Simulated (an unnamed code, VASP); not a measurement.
## GaAs (GaAs(110)): VASP beside the unnamed code

One calculation is typed for both programs; each brings its own data sets and cutoff. How far apart do they land? The structure shown is the end of the VASP relaxation below.

Program: the unnamed code. Level of theory: plane waves, with VASP 6.6.1 beside it; single point at PBE and band structure at PBE. Results are calculated unless marked as measured.

### 1. The starting structure

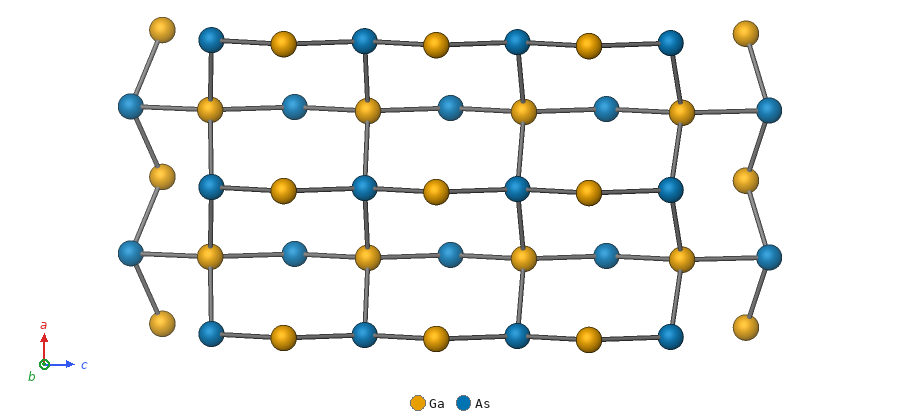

Start, viewed from the side, with the c axis across the page; gallium orange, arsenic blue. 2×1×1 cells are drawn. Some periodic images of atoms are drawn too.

The cell holds 18 atoms: 9 Ga and 9 As. Its edges and angles: a = 3.951 Å, b = 5.588 Å, c = 32.608 Å, α = 90.0°, β = 90.0°, γ = 90.0°. It derives from GaAs. As first built, before any earlier steps moved the atoms: 9 layers, strained by -3 % in the plane. Vacuum lies along c.

### 2. VASP: relaxation, PBE

This run makes the geometry at which the two programs are then compared.

Lines of VASP's logs that name or quote its potential files are left out.

Input file INCAR:

```
SYSTEM = GaAs
PREC = Normal
ENCUT = 320
EDIFF = 1E-05
NELM = 120
ISMEAR = 0
SIGMA = 0.03
LREAL = Auto
ALGO = Fast
GGA = PE
NBANDS = 54
LORBIT = 11
LWAVE = .FALSE.
LCHARG = .FALSE.
KPAR = 2
NCORE = 2
IBRION = 2
NSW = 60
ISIF = 2
EDIFFG = -0.03
POTIM = 0.4
MAXMIX = 40
IDIPOL = 3
LDIPOL = .TRUE.
DIPOL = 0.5 0.5 0.5
```

Input file POSCAR:

```
GaAs
1.0
    3.9512495857      0.0000000000      0.0000000000
    0.0000000000      5.5879107524      0.0000000000
    0.0000000000      0.0000000000     32.6084240140
Ga As
9 9
Direct
    0.0000000000      0.0000000000      0.2453353800
    0.5000000000      0.5000000000      0.3090015300
    0.0000000000      0.0000000000      0.3726676900
    0.5000000000      0.5000000000      0.4363338400
    0.0000000000      0.0000000000      0.5000000000
    0.5000000000      0.5000000000      0.5636661600
    0.0000000000      0.0000000000      0.6273323100
    0.5000000000      0.5000000000      0.6909984700
    0.0000000000      0.0000000000      0.7546646200
    0.0000000000      0.7500000000      0.3090015300
    0.5000000000      0.2500000000      0.2453353800
    0.0000000000      0.7500000000      0.4363338400
    0.5000000000      0.2500000000      0.3726676900
    0.0000000000      0.7500000000      0.5636661600
    0.5000000000      0.2500000000      0.5000000000
    0.0000000000      0.7500000000      0.6909984700
    0.5000000000      0.2500000000      0.6273323100
    0.5000000000      0.2500000000      0.7546646200
```

Input file KPOINTS:

```
Automatic mesh
0
Gamma
6 5 1
0 0 0
```

PAW data sets: Ga and As (PBE family, release 64).

Launch:

```sh
$ mpirun -np 4 vasp_std
```

Numbers of over 12 decimals in the logs are rounded to 6 here.

Log:

```text
[banner, memory and clock lines left out]
running    4 mpi-ranks, on    1 nodes
 distrk:  each k-point on    2 cores,    2 groups
 distr:  one band on    2 cores,    1 groups

 POSCAR found type information on POSCAR GaAs
 POSCAR found :  2 types and      18 ions
 LDA part: xc-table for (Slater+PW92), standard interpolation
 POSCAR, INCAR and KPOINTS ok, starting setup
 FFT: planning ... GRIDC
 FFT: planning ... GRID_SOFT
 FFT: planning ... GRID
 WAVECAR not read
 entering main loop
       N       E                     dE             d eps       ncg     rms          rms(c)
DAV:   1     0.304620694173E+03    0.30462E+03   -0.18616E+04  1296   0.690E+02
DAV:   2    -0.369647025903E+02   -0.34159E+03   -0.32811E+03  1722   0.151E+02
DAV:   3    -0.721866039213E+02   -0.35222E+02   -0.34753E+02  1576   0.506E+01
DAV:   4    -0.734882560444E+02   -0.13017E+01   -0.12979E+01  1680   0.109E+01
DAV:   5    -0.735297768330E+02   -0.41521E-01   -0.41503E-01  1696   0.183E+00    0.114E+01
RMM:   6    -0.715915104726E+02    0.19383E+01   -0.21054E+00  1296   0.319E+00    0.656E+00
RMM:   7    -0.712818547120E+02    0.30966E+00   -0.27588E+00  1296   0.362E+00    0.154E+00
RMM:   8    -0.712267437663E+02    0.55111E-01   -0.33796E-01  1296   0.163E+00    0.343E-01
RMM:   9    -0.712224041556E+02    0.43396E-02   -0.24512E-02  1333   0.522E-01    0.168E-01
RMM:  10    -0.712231739982E+02   -0.76984E-03   -0.99235E-03  1364   0.257E-01    0.960E-02
RMM:  11    -0.712239544187E+02   -0.78042E-03   -0.25155E-03  1298   0.144E-01    0.539E-02
RMM:  12    -0.712241579239E+02   -0.20351E-03   -0.74847E-04  1362   0.692E-02    0.324E-02
RMM:  13    -0.712244444494E+02   -0.28653E-03   -0.58435E-04  1295   0.534E-02    0.211E-02
RMM:  14    -0.712246333520E+02   -0.18890E-03   -0.12135E-04  1190   0.270E-02    0.140E-02
RMM:  15    -0.712247222178E+02   -0.88866E-04   -0.43276E-05   990   0.157E-02    0.864E-03
RMM:  16    -0.712247619862E+02   -0.39768E-04   -0.30523E-05   977   0.117E-02    0.254E-03
RMM:  17    -0.712247970295E+02   -0.35043E-04   -0.12062E-05   902   0.717E-03    0.345E-03
RMM:  18    -0.712248179229E+02   -0.20893E-04   -0.30640E-06   717   0.364E-03    0.119E-03
RMM:  19    -0.712248534523E+02   -0.35529E-04   -0.42064E-06   840   0.405E-03    0.227E-03
RMM:  20    -0.712248601255E+02   -0.66731E-05   -0.31858E-07   468   0.189E-03
   1 F= -.71224860E+02 E0= -.71224860E+02  d E =-.712249E+02
[... from here on, the cycles between the ionic steps are left out ...]
   2 F= -.71577350E+02 E0= -.71577350E+02  d E =-.352490E+00
   3 F= -.71916625E+02 E0= -.71916625E+02  d E =-.691765E+00
  14 F= -.72649997E+02 E0= -.72649997E+02  d E =-.795921E-02
  15 F= -.72652885E+02 E0= -.72652885E+02  d E =-.288740E-02
  16 F= -.72653015E+02 E0= -.72653015E+02  d E =-.301753E-02
  17 F= -.72654739E+02 E0= -.72654739E+02  d E =-.172358E-02
  18 F= -.72655313E+02 E0= -.72655313E+02  d E =-.229846E-02
  19 F= -.72655656E+02 E0= -.72655656E+02  d E =-.264084E-02
  20 F= -.72656354E+02 E0= -.72656354E+02  d E =-.698159E-03
  21 F= -.72657252E+02 E0= -.72657252E+02  d E =-.159608E-02
  22 F= -.72657381E+02 E0= -.72657381E+02  d E =-.172503E-02
  23 F= -.72657841E+02 E0= -.72657841E+02  d E =-.460107E-03
  24 F= -.72658110E+02 E0= -.72658110E+02  d E =-.729272E-03
  25 F= -.72658115E+02 E0= -.72658115E+02  d E =-.734059E-03
 curvature:  -1.19 expect dE=-0.286E-03 dE for cont linesearch -0.183E-06
 trial: gam= 0.37734 g(F)=  0.240E-03 g(S)=  0.000E+00 ort =-0.105E-04 (trialstep = 0.112E+01)
 search vector abs. value=  0.334E-03
 bond charge predicted
       N       E                     dE             d eps       ncg     rms          rms(c)
DAV:   1    -0.726583381296E+02   -0.22419E-03   -0.43740E-03  1362   0.204E-01    0.196E-02
RMM:   2    -0.726583709750E+02   -0.32845E-04   -0.27320E-04  1296   0.475E-02    0.274E-02
RMM:   3    -0.726583659388E+02    0.50361E-05   -0.49089E-05  1090   0.214E-02
  26 F= -.72658366E+02 E0= -.72658366E+02  d E =-.251030E-03
 trial-energy change:   -0.000251  1 .order   -0.000230   -0.000265   -0.000195
 step:   4.2029(harm=  4.2029)  dis= 0.00457  next Energy=   -72.658612 (dE=-0.497E-03)
 reached required accuracy - stopping structural energy minimisation
```

From OUTCAR (step 2):

```text
ion  position               nearest neighbor table
   1  0.000  0.000  0.245-  11 2.42  11 2.42  10 2.50
   2  0.500  0.500  0.309-  10 2.42  10 2.42  11 2.50  13 2.50
   3  0.000  0.000  0.373-  13 2.42  13 2.42  12 2.50  10 2.50
   4  0.500  0.500  0.436-  12 2.42  12 2.42  13 2.50  15 2.50
   5  0.000  0.000  0.500-  15 2.42  15 2.42  12 2.50  14 2.50
   6  0.500  0.500  0.564-  14 2.42  14 2.42  17 2.50  15 2.50
   7  0.000  0.000  0.627-  17 2.42  17 2.42  14 2.50  16 2.50
   8  0.500  0.500  0.691-  16 2.42  16 2.42  18 2.50  17 2.50
   9  0.000  0.000  0.755-  18 2.42  18 2.42  16 2.50
  10  0.000  0.750  0.309-   2 2.42   2 2.42   1 2.50   3 2.50
  11  0.500  0.250  0.245-   1 2.42   1 2.42   2 2.50
  12  0.000  0.750  0.436-   4 2.42   4 2.42   3 2.50   5 2.50
  13  0.500  0.250  0.373-   3 2.42   3 2.42   4 2.50   2 2.50
  14  0.000  0.750  0.564-   6 2.42   6 2.42   7 2.50   5 2.50
  15  0.500  0.250  0.500-   5 2.42   5 2.42   6 2.50   4 2.50
  16  0.000  0.750  0.691-   8 2.42   8 2.42   9 2.50   7 2.50
  17  0.500  0.250  0.627-   7 2.42   7 2.42   6 2.50   8 2.50
  18  0.500  0.250  0.755-   9 2.42   9 2.42   8 2.50

  LATTYP: Found a simple orthorhombic cell.
 ALAT       =     3.9512495857
 B/A-ratio  =     1.4142135624
 C/A-ratio  =     8.2526864747

 Subroutine GETGRP returns: Found  4 space group operations
 (whereof  4 operations were pure point group operations)

The static configuration has the point symmetry C_2v.

 Found     12 irreducible k-points:

   k-points           NKPTS =     12   k-points in BZ     NKDIM =     12   number of bands    NBANDS=     54

   dimension x,y,z NGX =    18 NGY =   24 NGZ =  144
   dimension x,y,z NGXF=    36 NGYF=   48 NGZF=  288

   ENCUT  =  320.0 eV  23.52 Ry    4.85 a.u.   5.76  8.15 47.56*2*pi/ulx,y,z

   NELECT =      72.0000    total number of electrons

 k-points in reciprocal lattice and weights: Automatic mesh
   0.00000000  0.00000000  0.00000000       0.033
   0.16666667  0.00000000  0.00000000       0.067
   0.33333333  0.00000000  0.00000000       0.067
   0.50000000  0.00000000  0.00000000       0.033
   0.00000000  0.20000000  0.00000000       0.067
   0.16666667  0.20000000  0.00000000       0.133
   0.33333333  0.20000000  0.00000000       0.133
   0.50000000  0.20000000  0.00000000       0.067
   0.00000000  0.40000000  0.00000000       0.067
   0.16666667  0.40000000  0.00000000       0.133
   0.33333333  0.40000000  0.00000000       0.133
   0.50000000  0.40000000  0.00000000       0.067

 dipolmoment           0.000000      0.000000     -0.000000 electrons x Angstroem

 average (electrostatic) potential at core
       1 -18.1305       2 -17.9152       3 -17.8753       4 -17.8935       5 -17.8728
       6 -17.8935       7 -17.8753       8 -17.9152       9 -18.1305      10 -54.7777
      11 -54.4828      12 -54.7155      13 -54.7030      14 -54.7155      15 -54.7108
      16 -54.7777      17 -54.7030      18 -54.4828

 E-fermi :  -0.2015

 k-point     1 :       0.0000    0.0000    0.0000
  band No.  band energies     occupation
    ...
     32      -1.0183      2.00000
     33      -0.7791      2.00000
     34      -0.7501      2.00000
     35      -0.5010      2.00000
     36      -0.3778      2.00000
     37       0.3184      0.00000
     38       0.7807      0.00000
     39       1.0575      0.00000
     40       1.3027      0.00000
     41       1.3319      0.00000
    ...

 k-point     2 :       0.1667    0.0000    0.0000
  band No.  band energies     occupation
    ...
     32      -1.7318      2.00000
     33      -1.5143      2.00000
     34      -1.4295      2.00000
     35      -1.1179      2.00000
     36      -1.0768      2.00000
     37       0.9357      0.00000
     38       1.1931      0.00000
     39       1.3888      0.00000
     40       1.9287      0.00000
     41       2.1317      0.00000
    ...

 k-point     3 :       0.3333    0.0000    0.0000
  band No.  band energies     occupation
    ...
     32      -2.3192      2.00000
     33      -2.1378      2.00000
     34      -1.9510      2.00000
     35      -1.7123      2.00000
     36      -1.4121      2.00000
     37       0.7165      0.00000
     38       0.8528      0.00000
     39       1.3743      0.00000
     40       1.5022      0.00000
     41       1.6424      0.00000
    ...

  Total       10.1204324      6.3167936     -0.3382798      0.0000000      0.0000000      0.0000000
  in kB       22.5214277     14.0570287     -0.7527884      0.0000000      0.0000000      0.0000000
  external PRESSURE =      11.9418893 kB  Pullay stress =       0.0000000 kB

  energy-cutoff  :      320.00
  volume of cell :      719.97
      direct lattice vectors                 reciprocal lattice vectors
     3.951249586  0.000000000  0.000000000     0.253084493  0.000000000  0.000000000
     0.000000000  5.587910752  0.000000000     0.000000000  0.178957762  0.000000000
     0.000000000  0.000000000 32.608424014     0.000000000  0.000000000  0.030666922

 POSITION                                       TOTAL-FORCE (eV/Angst)
 -----------------------------------------------------------------------------------
      3.95125      0.32570      8.44118        -0.000000      0.000706      0.002495
      1.97562      2.67413      9.94662        -0.000000      0.008091      0.021094
      0.00000      5.50772     12.19004        -0.000000      0.003726     -0.013449
      1.97562      2.70499     14.20321         0.000000      0.006609      0.014696
      0.00000      5.51651     16.30421        -0.000000      0.001461     -0.000000
      1.97562      2.70499     18.40521        -0.000000      0.006609     -0.014696
      0.00000      5.50772     20.41839         0.000000      0.003726      0.013449
      1.97562      2.67413     22.66181        -0.000000      0.008091     -0.021094
      0.00000      0.32570     24.16724         0.000000      0.000706     -0.002495
      0.00000      4.13036     10.11654        -0.000000     -0.008016     -0.006972
      1.97562      1.54219      7.70378        -0.000000      0.009899      0.008736
      0.00000      4.14582     14.24563        -0.000000     -0.005790     -0.015675
      1.97562      1.37069     12.10348        -0.000000     -0.001895      0.003155
      0.00000      4.14582     18.36280        -0.000000     -0.005790      0.015675
      1.97562      1.36848     16.30421        -0.000000     -0.028122     -0.000000
      0.00000      4.13036     22.49188        -0.000000     -0.008016      0.006972
      1.97562      1.37069     20.50495         0.000000     -0.001895     -0.003155
      1.97562      1.54219     24.90464        -0.000000      0.009899     -0.008736
 -----------------------------------------------------------------------------------
    total drift:                               -0.000000     -0.037216      0.000008

  FREE ENERGIE OF THE ION-ELECTRON SYSTEM (eV)
  ---------------------------------------------------
  free  energy   TOTEN  =       -72.6583659388 eV

  energy  without entropy=      -72.6583659388  energy(sigma->0) =      -72.65836594

 reached required accuracy - stopping structural energy minimisation

 vacuum level on the upper side and lower side of the slab         4.218         4.218

 total charge
# of ion       s       p       d       tot
------------------------------------------
    1        1.152   1.008   0.104   2.264
    2        1.084   1.140   0.129   2.353
    3        1.089   1.174   0.134   2.397
    4        1.088   1.168   0.133   2.389
    5        1.088   1.184   0.136   2.408
    6        1.088   1.168   0.133   2.389
    7        1.089   1.174   0.134   2.397
    8        1.084   1.140   0.129   2.353
    9        1.152   1.008   0.104   2.264
   10        1.216   1.583   0.028   2.827
   11        1.266   1.475   0.024   2.765
   12        1.213   1.593   0.028   2.834
   13        1.215   1.577   0.027   2.819
   14        1.213   1.593   0.028   2.834
   15        1.214   1.587   0.027   2.827
   16        1.216   1.583   0.028   2.827
   17        1.215   1.577   0.027   2.819
   18        1.266   1.475   0.024   2.765
--------------------------------------------------
tot         20.948  24.208   1.376  46.532

[... 3 further parts left out ...]
```

[end of part 1 of 3]

[Lines on the potential files, build, host, timing and source positions are cut from VASP's logs without a mark.]

[Logs are printed without paths, hosts, clocks, repeated set-up lines and the standing remarks that a program may print on its own settings, such as how far it seeks lower states.]

[Hosts, paths, dates, database ids (printed as entryN), source tags and the programs' standing remarks are cut or masked in the printed files.]
